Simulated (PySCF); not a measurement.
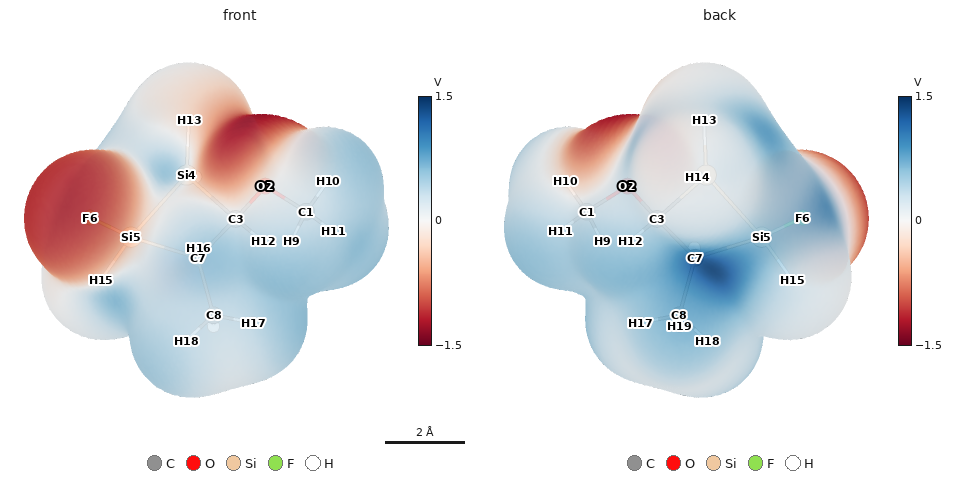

Figure 1: C4H11FOSi2. The electrostatic potential painted on the density surface at 0.001 e/bohr³, seen from the front and from behind; the colour scale runs from red (negative) to blue (positive).

Geometry: GFN2-xTB.

Computed with PBE0/pcSseg-1, SCF density, gas phase, non-relativistic in PySCF 2.14.0.

Input file:

```
{"job": {"kind": "nmr", "xc": "PBE0", "basis": "pcSseg-1"}, "charge": 0, "multiplicity": 1}
C      2.137861    -1.312636     0.474121
O      1.700328     0.011691     0.627115
C      0.628108     0.384211    -0.220106
Si     0.301581     2.284718     0.008102
Si    -1.793787     1.379588     0.424484
F     -2.380339     1.476263     1.937585
C     -0.751475    -0.229705     0.179063
C     -1.277935    -1.233018    -0.839055
H      1.370948    -2.034391     0.777796
H      3.010384    -1.430655     1.115249
H      2.419605    -1.516767    -0.567604
H      0.874429     0.095523    -1.254288
H      1.148857     2.857347     1.052458
H      0.509926     3.046340    -1.231407
H     -3.041635     1.429913    -0.331809
H     -0.623620    -0.743731     1.137586
H     -0.592779    -2.071604    -0.964301
H     -2.241907    -1.628052    -0.523070
H     -1.408355    -0.755784    -1.809379
```

Run with:

```sh
OMP_NUM_THREADS=1 python probes_run.py task.json out
```

Q: Describe the electrostatic potential map.

A: The most negative region (about −1.2 V) lies over O2, the most positive (about +1.3 V) over Si4 and Si5. O2 is a likely acceptor of a hydrogen bond.

Q: What dipole moment does the calculation give?

A: Its dipole moment is 2.35 D.

Run time: the PBE0/pcSseg-1 NMR shielding run behind this (19 atoms in its input) took 78 s of wall time on one thread of Arm Neoverse N1, with a peak memory of 0.94 GiB. The host was shared with other jobs.
